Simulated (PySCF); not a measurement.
## NMR shielding calculation, with input and output: C$_{3}$H$_{11}$NSi$_{2}$

System: C$_{3}$H$_{11}$NSi$_{2}$, SMILES N[Si@@H]([SiH3])C1CC1.
Method: GIAO PBE0/pcSseg-1 NMR shielding, non-relativistic, gas phase (PySCF 2.14.0).

The geometry comes from this level: GFN2-xTB. Figures and captions count atoms from 1; the log counts them from 0 in places.

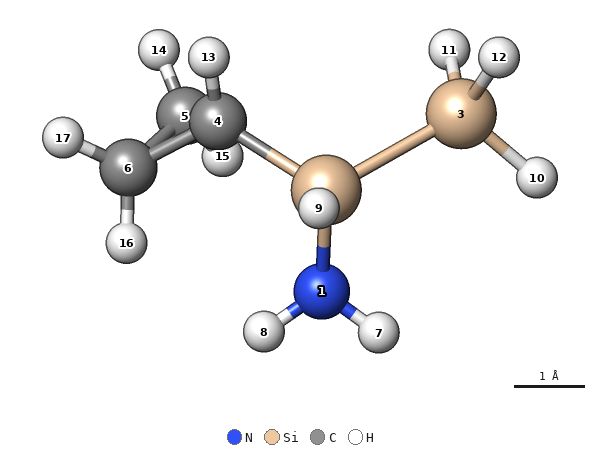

Figure 1. The structure as given in the input (ball-and-stick view, seen on its broad side; atoms are numbered from 1 in the order of the input).

**Results in brief**

| quantity | value |
| --- | --- |
| outcome | converged |
| total energy | −754.167108 hartree |
| HOMO | −7.24 eV |
| LUMO | 0.10 eV |
| dipole moment | 1.34 D |
| isotropic shielding, N | 265.6 ppm |
| isotropic shielding, Si | 379.2 to 469.4 ppm |
| isotropic shielding, C | 183.3 to 189.4 ppm |
| isotropic shielding, H | 26.2 to 32.1 ppm |
| hardware | 1 CPU thread, shared host |
| wall time | 54 s |
| peak memory | 0.78 GiB |

**The input**
```
{"job": {"kind": "nmr", "xc": "PBE0", "basis": "pcSseg-1"}, "charge": 0, "multiplicity": 1}
N     -0.527683     1.368189    -1.186607
Si    -0.625179     0.731095     0.417718
Si    -2.495920    -0.614827     0.465691
C      0.964759    -0.249112     0.694298
C      1.519068    -1.114708    -0.400627
C      2.256387     0.112569     0.020168
H     -1.348385     1.783150    -1.595759
H      0.286701     1.892697    -1.464414
H     -0.612085     1.792671     1.455487
H     -3.568864    -0.144749    -0.419362
H     -2.242120    -2.006861     0.084074
H     -3.088307    -0.660708     1.806211
H      1.075033    -0.652038     1.695664
H      1.932809    -2.079230    -0.143258
H      1.020298    -1.098715    -1.358117
H      2.269193     0.954730    -0.655152
H      3.177298    -0.002122     0.574075
```

The first line tells a small driver script what to run in PySCF; the rest is the geometry in Å.

Run as:
```bash
OMP_NUM_THREADS=1 python <driver script> task.json out
```

**The program's output**
```
coarse grid: 14392 points
cycle   1  E = -754.0761693066  dE =  5.013e-01  |g| = 4.989e-01  |ddm| = 3.605e+00
cycle   2  E = -754.0338925233  dE =  4.228e-02  |g| = 6.632e-01  |ddm| = 1.042e+00
cycle   3  E = -754.1351143982  dE = -1.012e-01  |g| = 4.463e-02  |ddm| = 6.779e-01
cycle   4  E = -754.1355187902  dE = -4.044e-04  |g| = 2.028e-02  |ddm| = 7.357e-02
cycle   5  E = -754.1356102309  dE = -9.144e-05  |g| = 6.677e-03  |ddm| = 2.436e-02
cycle   6  E = -754.1356206079  dE = -1.038e-05  |g| = 8.369e-04  |ddm| = 6.818e-03
cycle   7  E = -754.1356207607  dE = -1.529e-07  |g| = 2.888e-04  |ddm| = 1.071e-03
final grid: 127560 points
cycle   8  E = -754.1670910492  dE = -3.067e-05  |g| = 8.577e-03  |ddm| = 2.671e-02
cycle   9  E = -754.1670784478  dE =  1.260e-05  |g| = 1.135e-02  |ddm| = 1.703e-02
cycle  10  E = -754.1671083391  dE = -2.989e-05  |g| = 6.082e-04  |ddm| = 9.978e-03
cycle  11  E = -754.1671084109  dE = -7.179e-08  |g| = 2.475e-04  |ddm| = 8.951e-04
cycle  12  E = -754.1671084240  dE = -1.319e-08  |g| = 5.621e-05  |ddm| = 2.525e-04
cycle  13  E = -754.1671084248  dE = -7.271e-10  |g| = 1.225e-05  |ddm| = 7.314e-05
```

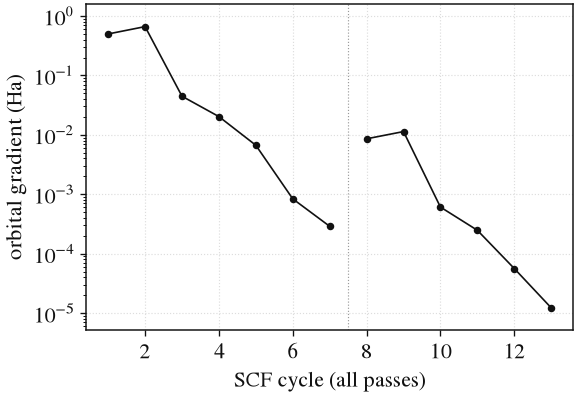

Figure 2. Convergence of the self-consistent field: orbital gradient against the SCF cycle. The dotted line marks the change from a coarse to the final integration grid. The first 7 cycles use a coarse grid, the final grid takes over at cycle 8, and the field converges after 13 cycles in all.

```
converged SCF energy = -754.1671084248

GIAO shielding tensors (ppm)
atom      isotropic    diamagn.    paramagn.     s11        s22        s33       span
  0 N      265.570     317.500     -51.930    232.718    258.088    305.905     73.187
  1 Si     379.194     880.033    -500.839    355.583    368.237    413.763     58.180
  2 Si     469.418     880.759    -411.341    452.131    470.052    486.069     33.938
  3 C      189.391     254.634     -65.243    161.437    180.389    226.347     64.910
  4 C      184.630     251.418     -66.788    159.474    178.329    216.086     56.612
  5 C      183.333     253.996     -70.663    159.390    178.107    212.503     53.113
  6 H       31.930      30.960       0.971     23.509     28.102     44.179     20.670
  7 H       32.093      32.146      -0.054     22.514     30.683     43.082     20.568
  8 H       26.187      29.268      -3.081     23.163     23.514     31.885      8.722
  9 H       28.466      29.198      -0.732     24.876     26.442     34.081      9.206
 10 H       28.331      29.738      -1.407     24.431     27.301     33.262      8.830
 11 H       28.420      29.008      -0.588     25.172     25.756     34.332      9.160
 12 H       31.994      32.401      -0.408     24.902     28.170     42.910     18.009
 13 H       31.111      30.781       0.330     25.322     26.229     41.780     16.458
 14 H       31.101      32.168      -1.068     24.801     29.393     39.108     14.307
 15 H       31.529      32.859      -1.330     24.507     30.290     39.789     15.282
 16 H       30.969      30.623       0.346     24.730     26.358     41.820     17.090
```

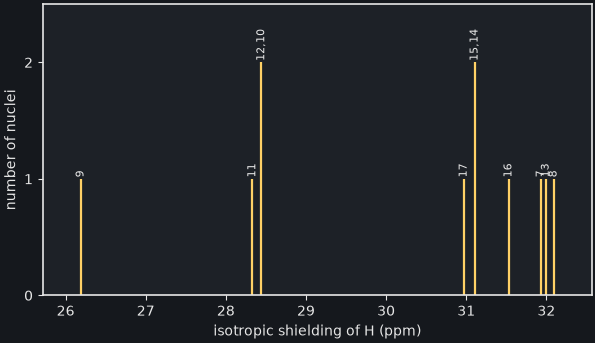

Figure 3. Isotropic shieldings of the hydrogen nuclei in this fixed geometry, labelled by atom number; shielding grows to the right, so chemical shift grows to the left. The least shielded is H9 (26.2 ppm), the most shielded H8 (32.1 ppm).

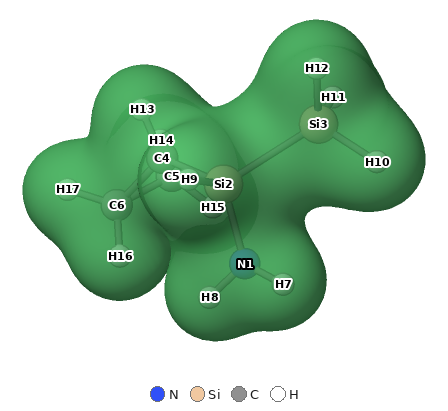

Figure 4. Isosurface of the electron density at 0.05 e/Å³ (green), seen at a tilt. At this value the surface is in one piece. On the grid the lowest density along these lines, outside the cores, is 1.6 e/Å³ (C–C, 1.49 Å), 0.9 e/Å³ (Si–N, 1.73 Å), 0.79 e/Å³ (C–Si, 1.89 Å) and 0.67 e/Å³ (Si–Si, 2.31 Å).

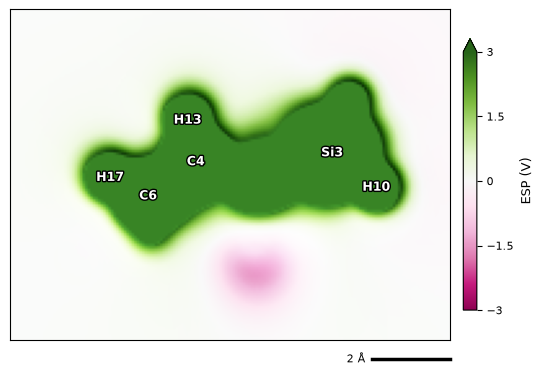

Figure 5. Electrostatic potential on the plane of atoms C4, C6 and H17. The plane passes through Si, C and H nuclei.

Hardware used: one thread of Intel Xeon Platinum 8375C. The machine was shared with other jobs.
